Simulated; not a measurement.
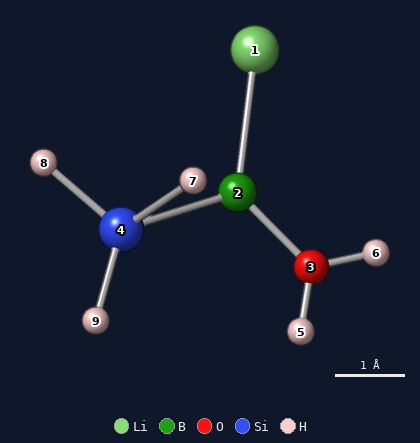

Fig. 1: The starting structure (ball-and-stick view, seen at a tilt; atoms are numbered from 1 in the order of the input). Sticks mark near contacts. Bond lengths as drawn: B–Li 2.22 Å, B–O 1.53 Å, B–Si 1.95 Å, H–O 0.98 Å and H–Si 1.49 to 1.58 Å.

**Molecular dynamics, with input and output: LiBSiH₅O (charge +1) (part 1 of 3)**

LiBSiH₅O, charge +1, computed with RKS PBE/def2-SVPD.

It belongs to a series of runs on one base structure; here: dynamics from the highest image of the converged band. Figures and captions count atoms from 1; the log counts them from 0 in places.

**Input**
```yaml
crystal:
  periodic: [false, false, false]
  atoms:
    - { symbol: Li, position_ang: [-2.651546, 1.00015, 0.088365] }
    - { symbol: B, position_ang: [-0.494344, 0.523455, -0.079532] }
    - { symbol: O, position_ang: [0.698333, 1.38884, 0.339764] }
    - { symbol: Si, position_ang: [0.056559, -1.276591, -0.581108] }
    - { symbol: H, position_ang: [1.649967, 1.19107, 0.182462] }
    - { symbol: H, position_ang: [0.568292, 2.21739, 0.839911] }
    - { symbol: H, position_ang: [-0.254288, -1.017154, 0.94995] }
    - { symbol: H, position_ang: [-1.025328, -2.19808, -1.040286] }
    - { symbol: H, position_ang: [1.452354, -1.829079, -0.699527] }
total_charge: 1
basis:
  gaussian: { orbitals: def2-SVPD }
hamiltonian:
  xc: pbe
md:
  timestep: 0.5
  n_steps: 200
  ensemble: nve
  temperature: 300.0
  initial_velocities: maxwell_boltzmann
  seed: 10713
```

Launch command:
```bash
dft run input.yaml --threads 2 --pin off --max-ram 3072MiB --backend cpu --events-out ev --progress --plain --runs-dir out
```

**Log**
```
Engine: dft, x86_64-unknown-linux-gnu
Functional definition: PBE
  parameter kappa = 0.804
  parameter beta = 0.06672455060314922
  exchange = pbe_x(kappa = kappa, mu = beta*pi^2/3)
  correlation = pbe_c(beta = beta)
1041 factors; their error is unknown
mean field evaluation 1: about -10851.3080 eV, gradient 8.3e1 eV
mean field evaluation 2: about -10793.7774 eV, gradient 1.7e2 eV
mean field evaluation 4: about -10865.7772 eV, gradient 9.2e0 eV
mean field evaluation 8: about -10866.1482 eV, gradient 2.1e-1 eV
mean field evaluation 16: about -10866.1101 eV, gradient 6.6e-5 eV
mean field -10866.11014176 eV, -399.3221823958 hartree, gradient 6.6e-5 eV, S^2 0.000000; 0 other end points of the search recorded, 0 dependent functions left out
the calculation of the forces begins
reference -10866.11020953 eV, -399.3221848863 hartree; 17, 17 occupied and 102, 102 virtual orbitals, 1041 factors
md step     0: t =     0.00 fs  T =   300.0 K  F+E_penalty+E_count = -10866.11014176 eV  E_kin = 0.271446 eV  conserved = -10865.83869577 eV  (27 SCF iters)
these checks for a lower state are left out or cut short: starts, cluster_reference, orbital_swaps, neighbouring_geometries, increment
1041 factors; their error is unknown
mean field -10866.10618453 eV, -399.3220369702 hartree, gradient 1.1e-5 eV, S^2 0.000000; 0 other end points of the search recorded, 0 dependent functions left out
the calculation of the forces begins
reference -10866.10625211 eV, -399.3220394535 hartree; 17, 17 occupied and 102, 102 virtual orbitals, 1041 factors
md step     1: t =     0.50 fs  T =   295.7 K  F+E_penalty+E_count = -10866.10618453 eV  E_kin = 0.267565 eV  conserved = -10865.83861955 eV  (29 SCF iters)
[... from here on the SCF iterations and repeated set-up lines of each step are left out, up to the last step ...]
md step     2: t =     1.00 fs  T =   283.9 K  F+E_penalty+E_count = -10866.09532722 eV  E_kin = 0.256902 eV  conserved = -10865.83842524 eV  (29 SCF iters)
md step     3: t =     1.50 fs  T =   267.9 K  F+E_penalty+E_count = -10866.08061109 eV  E_kin = 0.242420 eV  conserved = -10865.83819103 eV  (29 SCF iters)
md step     4: t =     2.00 fs  T =   251.7 K  F+E_penalty+E_count = -10866.06573379 eV  E_kin = 0.227742 eV  conserved = -10865.83799184 eV  (29 SCF iters)
md step     5: t =     2.50 fs  T =   238.7 K  F+E_penalty+E_count = -10866.05385436 eV  E_kin = 0.215973 eV  conserved = -10865.83788109 eV  (29 SCF iters)
md step     6: t =     3.00 fs  T =   230.8 K  F+E_penalty+E_count = -10866.04672449 eV  E_kin = 0.208840 eV  conserved = -10865.83788425 eV  (29 SCF iters)
md step     7: t =     3.50 fs  T =   228.0 K  F+E_penalty+E_count = -10866.04427973 eV  E_kin = 0.206284 eV  conserved = -10865.83799537 eV  (29 SCF iters)
md step     8: t =     4.00 fs  T =   228.3 K  F+E_penalty+E_count = -10866.04474005 eV  E_kin = 0.206562 eV  conserved = -10865.83817779 eV  (29 SCF iters)
md step     9: t =     4.50 fs  T =   228.6 K  F+E_penalty+E_count = -10866.04521798 eV  E_kin = 0.206851 eV  conserved = -10865.83836662 eV  (29 SCF iters)
md step    10: t =     5.00 fs  T =   225.8 K  F+E_penalty+E_count = -10866.04276419 eV  E_kin = 0.204282 eV  conserved = -10865.83848266 eV  (29 SCF iters)
md step    11: t =     5.50 fs  T =   217.9 K  F+E_penalty+E_count = -10866.03560785 eV  E_kin = 0.197146 eV  conserved = -10865.83846204 eV  (28 SCF iters)
md step    12: t =     6.00 fs  T =   205.4 K  F+E_penalty+E_count = -10866.02411796 eV  E_kin = 0.185822 eV  conserved = -10865.83829593 eV  (29 SCF iters)
md step    13: t =     6.50 fs  T =   191.0 K  F+E_penalty+E_count = -10866.01089004 eV  E_kin = 0.172835 eV  conserved = -10865.83805549 eV  (28 SCF iters)
md step    14: t =     7.00 fs  T =   178.8 K  F+E_penalty+E_count = -10865.99961921 eV  E_kin = 0.161749 eV  conserved = -10865.83786999 eV  (29 SCF iters)
md step    15: t =     7.50 fs  T =   171.6 K  F+E_penalty+E_count = -10865.99313530 eV  E_kin = 0.155284 eV  conserved = -10865.83785083 eV  (30 SCF iters)
md step    16: t =     8.00 fs  T =   169.9 K  F+E_penalty+E_count = -10865.99173334 eV  E_kin = 0.153719 eV  conserved = -10865.83801389 eV  (29 SCF iters)
md step    17: t =     8.50 fs  T =   171.0 K  F+E_penalty+E_count = -10865.99294626 eV  E_kin = 0.154682 eV  conserved = -10865.83826393 eV  (29 SCF iters)
md step    18: t =     9.00 fs  T =   170.7 K  F+E_penalty+E_count = -10865.99295930 eV  E_kin = 0.154497 eV  conserved = -10865.83846242 eV  (28 SCF iters)
md step    19: t =     9.50 fs  T =   166.0 K  F+E_penalty+E_count = -10865.98869679 eV  E_kin = 0.150182 eV  conserved = -10865.83851489 eV  (30 SCF iters)
md step    20: t =    10.00 fs  T =   155.7 K  F+E_penalty+E_count = -10865.97929379 eV  E_kin = 0.140883 eV  conserved = -10865.83841112 eV  (30 SCF iters)
md step    21: t =    10.50 fs  T =   141.6 K  F+E_penalty+E_count = -10865.96630478 eV  E_kin = 0.128096 eV  conserved = -10865.83820910 eV  (30 SCF iters)
md step    22: t =    11.00 fs  T =   126.9 K  F+E_penalty+E_count = -10865.95284735 eV  E_kin = 0.114855 eV  conserved = -10865.83799271 eV  (30 SCF iters)
md step    23: t =    11.50 fs  T =   115.5 K  F+E_penalty+E_count = -10865.94230268 eV  E_kin = 0.104466 eV  conserved = -10865.83783626 eV  (30 SCF iters)
md step    24: t =    12.00 fs  T =   109.8 K  F+E_penalty+E_count = -10865.93713494 eV  E_kin = 0.099349 eV  conserved = -10865.83778557 eV  (30 SCF iters)
md step    25: t =    12.50 fs  T =   110.8 K  F+E_penalty+E_count = -10865.93814441 eV  E_kin = 0.100292 eV  conserved = -10865.83785273 eV  (30 SCF iters)
md step    26: t =    13.00 fs  T =   117.4 K  F+E_penalty+E_count = -10865.94426111 eV  E_kin = 0.106243 eV  conserved = -10865.83801851 eV  (29 SCF iters)
md step    27: t =    13.50 fs  T =   126.7 K  F+E_penalty+E_count = -10865.95287255 eV  E_kin = 0.114640 eV  conserved = -10865.83823268 eV  (30 SCF iters)
md step    28: t =    14.00 fs  T =   135.1 K  F+E_penalty+E_count = -10865.96063734 eV  E_kin = 0.122214 eV  conserved = -10865.83842332 eV  (30 SCF iters)
md step    29: t =    14.50 fs  T =   139.4 K  F+E_penalty+E_count = -10865.96463464 eV  E_kin = 0.126120 eV  conserved = -10865.83851420 eV  (30 SCF iters)
md step    30: t =    15.00 fs  T =   138.3 K  F+E_penalty+E_count = -10865.96354766 eV  E_kin = 0.125092 eV  conserved = -10865.83845561 eV  (30 SCF iters)
md step    31: t =    15.50 fs  T =   132.8 K  F+E_penalty+E_count = -10865.95839444 eV  E_kin = 0.120135 eV  conserved = -10865.83825930 eV  (30 SCF iters)
md step    32: t =    16.00 fs  T =   126.3 K  F+E_penalty+E_count = -10865.95228857 eV  E_kin = 0.114274 eV  conserved = -10865.83801413 eV  (30 SCF iters)
md step    33: t =    16.50 fs  T =   122.9 K  F+E_penalty+E_count = -10865.94904613 eV  E_kin = 0.111195 eV  conserved = -10865.83785123 eV  (30 SCF iters)
md step    34: t =    17.00 fs  T =   125.2 K  F+E_penalty+E_count = -10865.95118041 eV  E_kin = 0.113313 eV  conserved = -10865.83786754 eV  (30 SCF iters)
md step    35: t =    17.50 fs  T =   133.1 K  F+E_penalty+E_count = -10865.95844842 eV  E_kin = 0.120393 eV  conserved = -10865.83805566 eV  (29 SCF iters)
md step    36: t =    18.00 fs  T =   143.3 K  F+E_penalty+E_count = -10865.96796611 eV  E_kin = 0.129660 eV  conserved = -10865.83830609 eV  (30 SCF iters)
md step    37: t =    18.50 fs  T =   151.8 K  F+E_penalty+E_count = -10865.97584927 eV  E_kin = 0.137365 eV  conserved = -10865.83848429 eV  (28 SCF iters)
md step    38: t =    19.00 fs  T =   155.6 K  F+E_penalty+E_count = -10865.97925856 eV  E_kin = 0.140745 eV  conserved = -10865.83851380 eV  (30 SCF iters)
md step    39: t =    19.50 fs  T =   153.8 K  F+E_penalty+E_count = -10865.97760855 eV  E_kin = 0.139205 eV  conserved = -10865.83840404 eV  (29 SCF iters)
md step    40: t =    20.00 fs  T =   148.4 K  F+E_penalty+E_count = -10865.97248192 eV  E_kin = 0.134258 eV  conserved = -10865.83822349 eV  (29 SCF iters)
md step    41: t =    20.50 fs  T =   142.1 K  F+E_penalty+E_count = -10865.96661781 eV  E_kin = 0.128565 eV  conserved = -10865.83805263 eV  (29 SCF iters)
md step    42: t =    21.00 fs  T =   137.8 K  F+E_penalty+E_count = -10865.96265747 eV  E_kin = 0.124705 eV  conserved = -10865.83795285 eV  (29 SCF iters)
md step    43: t =    21.50 fs  T =   137.3 K  F+E_penalty+E_count = -10865.96216135 eV  E_kin = 0.124209 eV  conserved = -10865.83795282 eV  (29 SCF iters)
md step    44: t =    22.00 fs  T =   140.4 K  F+E_penalty+E_count = -10865.96513065 eV  E_kin = 0.127082 eV  conserved = -10865.83804875 eV  (29 SCF iters)
md step    45: t =    22.50 fs  T =   145.7 K  F+E_penalty+E_count = -10865.97005664 eV  E_kin = 0.131848 eV  conserved = -10865.83820884 eV  (30 SCF iters)
md step    46: t =    23.00 fs  T =   150.4 K  F+E_penalty+E_count = -10865.97443282 eV  E_kin = 0.136053 eV  conserved = -10865.83837967 eV  (29 SCF iters)
md step    47: t =    23.50 fs  T =   151.5 K  F+E_penalty+E_count = -10865.97561779 eV  E_kin = 0.137121 eV  conserved = -10865.83849705 eV  (29 SCF iters)
md step    48: t =    24.00 fs  T =   147.4 K  F+E_penalty+E_count = -10865.97186072 eV  E_kin = 0.133359 eV  conserved = -10865.83850192 eV  (29 SCF iters)
md step    49: t =    24.50 fs  T =   138.0 K  F+E_penalty+E_count = -10865.96319403 eV  E_kin = 0.124823 eV  conserved = -10865.83837091 eV  (29 SCF iters)
md step    50: t =    25.00 fs  T =   125.6 K  F+E_penalty+E_count = -10865.95177047 eV  E_kin = 0.113633 eV  conserved = -10865.83813721 eV  (29 SCF iters)
md step    51: t =    25.50 fs  T =   114.3 K  F+E_penalty+E_count = -10865.94130216 eV  E_kin = 0.103409 eV  conserved = -10865.83789287 eV  (28 SCF iters)
md step    52: t =    26.00 fs  T =   108.1 K  F+E_penalty+E_count = -10865.93560043 eV  E_kin = 0.097846 eV  conserved = -10865.83775470 eV  (29 SCF iters)
md step    53: t =    26.50 fs  T =   109.4 K  F+E_penalty+E_count = -10865.93679979 eV  E_kin = 0.099007 eV  conserved = -10865.83779326 eV  (28 SCF iters)
md step    54: t =    27.00 fs  T =   117.5 K  F+E_penalty+E_count = -10865.94429723 eV  E_kin = 0.106313 eV  conserved = -10865.83798457 eV  (29 SCF iters)
md step    55: t =    27.50 fs  T =   129.2 K  F+E_penalty+E_count = -10865.95513908 eV  E_kin = 0.116920 eV  conserved = -10865.83821955 eV  (29 SCF iters)
md step    56: t =    28.00 fs  T =   140.7 K  F+E_penalty+E_count = -10865.96565751 eV  E_kin = 0.127278 eV  conserved = -10865.83837914 eV  (29 SCF iters)
md step    57: t =    28.50 fs  T =   149.1 K  F+E_penalty+E_count = -10865.97328914 eV  E_kin = 0.134886 eV  conserved = -10865.83840293 eV  (29 SCF iters)
md step    58: t =    29.00 fs  T =   153.9 K  F+E_penalty+E_count = -10865.97754467 eV  E_kin = 0.139239 eV  conserved = -10865.83830568 eV  (29 SCF iters)
md step    59: t =    29.50 fs  T =   156.6 K  F+E_penalty+E_count = -10865.97982935 eV  E_kin = 0.141679 eV  conserved = -10865.83815059 eV  (29 SCF iters)
md step    60: t =    30.00 fs  T =   159.7 K  F+E_penalty+E_count = -10865.98249905 eV  E_kin = 0.144490 eV  conserved = -10865.83800857 eV  (29 SCF iters)
md step    61: t =    30.50 fs  T =   165.6 K  F+E_penalty+E_count = -10865.98775779 eV  E_kin = 0.149827 eV  conserved = -10865.83793060 eV  (29 SCF iters)
md step    62: t =    31.00 fs  T =   175.6 K  F+E_penalty+E_count = -10865.99683387 eV  E_kin = 0.158895 eV  conserved = -10865.83793870 eV  (29 SCF iters)
md step    63: t =    31.50 fs  T =   189.6 K  F+E_penalty+E_count = -10866.00960952 eV  E_kin = 0.171583 eV  conserved = -10865.83802699 eV  (29 SCF iters)
md step    64: t =    32.00 fs  T =   206.2 K  F+E_penalty+E_count = -10866.02470256 eV  E_kin = 0.186536 eV  conserved = -10865.83816690 eV  (29 SCF iters)
md step    65: t =    32.50 fs  T =   222.8 K  F+E_penalty+E_count = -10866.03991826 eV  E_kin = 0.201602 eV  conserved = -10865.83831612 eV  (29 SCF iters)
md step    66: t =    33.00 fs  T =   237.1 K  F+E_penalty+E_count = -10866.05294644 eV  E_kin = 0.214522 eV  conserved = -10865.83842417 eV  (29 SCF iters)
md step    67: t =    33.50 fs  T =   247.3 K  F+E_penalty+E_count = -10866.06216515 eV  E_kin = 0.223720 eV  conserved = -10865.83844553 eV  (29 SCF iters)
md step    68: t =    34.00 fs  T =   253.1 K  F+E_penalty+E_count = -10866.06734631 eV  E_kin = 0.228990 eV  conserved = -10865.83835647 eV  (30 SCF iters)
md step    69: t =    34.50 fs  T =   256.2 K  F+E_penalty+E_count = -10866.06999188 eV  E_kin = 0.231816 eV  conserved = -10865.83817580 eV  (30 SCF iters)
md step    70: t =    35.00 fs  T =   259.7 K  F+E_penalty+E_count = -10866.07298968 eV  E_kin = 0.235013 eV  conserved = -10865.83797706 eV  (30 SCF iters)
md step    71: t =    35.50 fs  T =   267.0 K  F+E_penalty+E_count = -10866.07944140 eV  E_kin = 0.241574 eV  conserved = -10865.83786766 eV  (30 SCF iters)
md step    72: t =    36.00 fs  T =   279.7 K  F+E_penalty+E_count = -10866.09102624 eV  E_kin = 0.253101 eV  conserved = -10865.83792510 eV  (30 SCF iters)
md step    73: t =    36.50 fs  T =   297.0 K  F+E_penalty+E_count = -10866.10685716 eV  E_kin = 0.268724 eV  conserved = -10865.83813351 eV  (30 SCF iters)
md step    74: t =    37.00 fs  T =   315.4 K  F+E_penalty+E_count = -10866.12374074 eV  E_kin = 0.285356 eV  conserved = -10865.83838431 eV  (30 SCF iters)
md step    75: t =    37.50 fs  T =   330.7 K  F+E_penalty+E_count = -10866.13779939 eV  E_kin = 0.299247 eV  conserved = -10865.83855260 eV  (30 SCF iters)
md step    76: t =    38.00 fs  T =   340.2 K  F+E_penalty+E_count = -10866.14636800 eV  E_kin = 0.307794 eV  conserved = -10865.83857389 eV  (30 SCF iters)
md step    77: t =    38.50 fs  T =   343.2 K  F+E_penalty+E_count = -10866.14901680 eV  E_kin = 0.310551 eV  conserved = -10865.83846613 eV  (29 SCF iters)
md step    78: t =    39.00 fs  T =   341.6 K  F+E_penalty+E_count = -10866.14734411 eV  E_kin = 0.309049 eV  conserved = -10865.83829513 eV  (30 SCF iters)
md step    79: t =    39.50 fs  T =   338.0 K  F+E_penalty+E_count = -10866.14398329 eV  E_kin = 0.305850 eV  conserved = -10865.83813317 eV  (30 SCF iters)
md step    80: t =    40.00 fs  T =   335.4 K  F+E_penalty+E_count = -10866.14147105 eV  E_kin = 0.303439 eV  conserved = -10865.83803175 eV  (30 SCF iters)
md step    81: t =    40.50 fs  T =   335.3 K  F+E_penalty+E_count = -10866.14142111 eV  E_kin = 0.303409 eV  conserved = -10865.83801244 eV  (29 SCF iters)
md step    82: t =    41.00 fs  T =   338.3 K  F+E_penalty+E_count = -10866.14415419 eV  E_kin = 0.306083 eV  conserved = -10865.83807113 eV  (30 SCF iters)
md step    83: t =    41.50 fs  T =   343.2 K  F+E_penalty+E_count = -10866.14874459 eV  E_kin = 0.310559 eV  conserved = -10865.83818562 eV  (30 SCF iters)
md step    84: t =    42.00 fs  T =   348.2 K  F+E_penalty+E_count = -10866.15338046 eV  E_kin = 0.315061 eV  conserved = -10865.83831982 eV  (30 SCF iters)
md step    85: t =    42.50 fs  T =   350.9 K  F+E_penalty+E_count = -10866.15594895 eV  E_kin = 0.317520 eV  conserved = -10865.83842889 eV  (30 SCF iters)
md step    86: t =    43.00 fs  T =   349.6 K  F+E_penalty+E_count = -10866.15476071 eV  E_kin = 0.316296 eV  conserved = -10865.83846517 eV  (30 SCF iters)
md step    87: t =    43.50 fs  T =   343.6 K  F+E_penalty+E_count = -10866.14929044 eV  E_kin = 0.310896 eV  conserved = -10865.83839447 eV  (30 SCF iters)
md step    88: t =    44.00 fs  T =   334.3 K  F+E_penalty+E_count = -10866.14067048 eV  E_kin = 0.302446 eV  conserved = -10865.83822460 eV  (30 SCF iters)
md step    89: t =    44.50 fs  T =   324.4 K  F+E_penalty+E_count = -10866.13153129 eV  E_kin = 0.293509 eV  conserved = -10865.83802275 eV  (30 SCF iters)
md step    90: t =    45.00 fs  T =   317.2 K  F+E_penalty+E_count = -10866.12493895 eV  E_kin = 0.287042 eV  conserved = -10865.83789730 eV  (30 SCF iters)
md step    91: t =    45.50 fs  T =   314.8 K  F+E_penalty+E_count = -10866.12277078 eV  E_kin = 0.284844 eV  conserved = -10865.83792653 eV  (30 SCF iters)
md step    92: t =    46.00 fs  T =   316.6 K  F+E_penalty+E_count = -10866.12456655 eV  E_kin = 0.286473 eV  conserved = -10865.83809361 eV  (31 SCF iters)
md step    93: t =    46.50 fs  T =   319.9 K  F+E_penalty+E_count = -10866.12778811 eV  E_kin = 0.289494 eV  conserved = -10865.83829377 eV  (31 SCF iters)
md step    94: t =    47.00 fs  T =   321.6 K  F+E_penalty+E_count = -10866.12937362 eV  E_kin = 0.290962 eV  conserved = -10865.83841170 eV  (31 SCF iters)
md step    95: t =    47.50 fs  T =   319.5 K  F+E_penalty+E_count = -10866.12747551 eV  E_kin = 0.289082 eV  conserved = -10865.83839340 eV  (31 SCF iters)
md step    96: t =    48.00 fs  T =   313.9 K  F+E_penalty+E_count = -10866.12231456 eV  E_kin = 0.284053 eV  conserved = -10865.83826134 eV  (31 SCF iters)
md step    97: t =    48.50 fs  T =   307.0 K  F+E_penalty+E_count = -10866.11589704 eV  E_kin = 0.277818 eV  conserved = -10865.83807872 eV  (30 SCF iters)
md step    98: t =    49.00 fs  T =   301.9 K  F+E_penalty+E_count = -10866.11105885 eV  E_kin = 0.273147 eV  conserved = -10865.83791229 eV  (31 SCF iters)
md step    99: t =    49.50 fs  T =   301.3 K  F+E_penalty+E_count = -10866.11042466 eV  E_kin = 0.272617 eV  conserved = -10865.83780786 eV  (31 SCF iters)
md step   100: t =    50.00 fs  T =   307.1 K  F+E_penalty+E_count = -10866.11565979 eV  E_kin = 0.277873 eV  conserved = -10865.83778645 eV  (31 SCF iters)
md step   101: t =    50.50 fs  T =   319.7 K  F+E_penalty+E_count = -10866.12711473 eV  E_kin = 0.289267 eV  conserved = -10865.83784773 eV  (31 SCF iters)
md step   102: t =    51.00 fs  T =   338.0 K  F+E_penalty+E_count = -10866.14382244 eV  E_kin = 0.305848 eV  conserved = -10865.83797488 eV  (31 SCF iters)
md step   103: t =    51.50 fs  T =   359.9 K  F+E_penalty+E_count = -10866.16378206 eV  E_kin = 0.325647 eV  conserved = -10865.83813549 eV  (31 SCF iters)
md step   104: t =    52.00 fs  T =   382.6 K  F+E_penalty+E_count = -10866.18450389 eV  E_kin = 0.346223 eV  conserved = -10865.83828076 eV  (31 SCF iters)
md step   105: t =    52.50 fs  T =   403.9 K  F+E_penalty+E_count = -10866.20380547 eV  E_kin = 0.365455 eV  conserved = -10865.83835054 eV  (31 SCF iters)
md step   106: t =    53.00 fs  T =   422.7 K  F+E_penalty+E_count = -10866.22074258 eV  E_kin = 0.382444 eV  conserved = -10865.83829813 eV  (30 SCF iters)
md step   107: t =    53.50 fs  T =   440.0 K  F+E_penalty+E_count = -10866.23628614 eV  E_kin = 0.398157 eV  conserved = -10865.83812939 eV  (31 SCF iters)
```

The PBE/def2-SVPD dynamics run behind this (9 atoms in its input) took 4.5 min of wall time on 2 threads of Intel Xeon Platinum 8488C (Sapphire Rapids), with a peak memory of 0.16 GiB. The host was shared, and the program was a development build.
